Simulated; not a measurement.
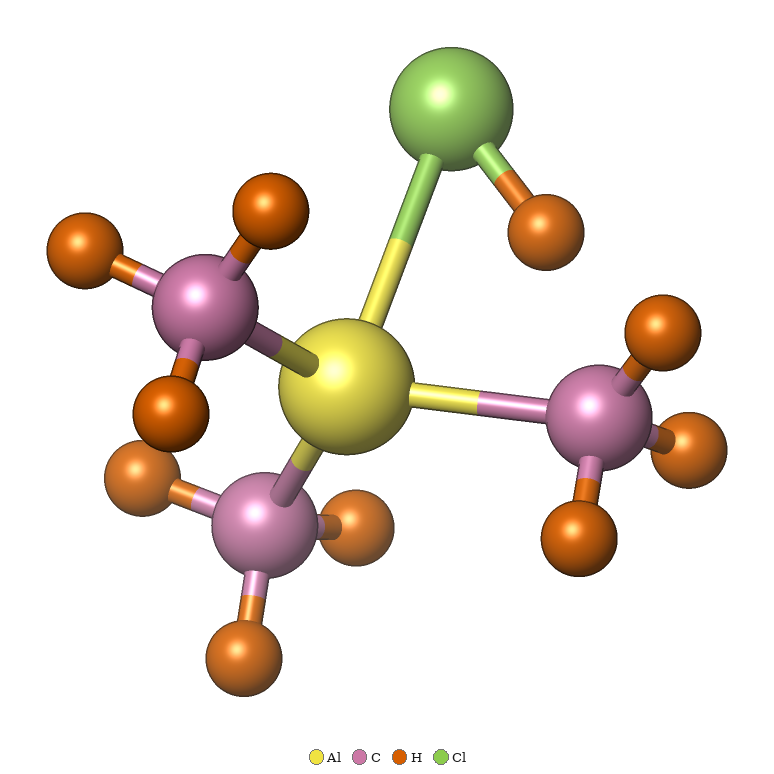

The computed structure is the end point of a PBE0-D4/def2-TZVP saddle-point search. Level of theory: RKS PBE0-D4/def2-TZVPP.

What is the LUMO energy (Kohn–Sham orbital)?

0.44 eV.

Give the HOMO energy (Kohn–Sham orbital) at this level.

−7.61 eV.

The PBE0-D4/def2-TZVPP run behind this (15 atoms in its input) took 3.1 s of wall time on 8 threads of Arm Neoverse V1. The host was shared, so the time is rough. The program was a development build.
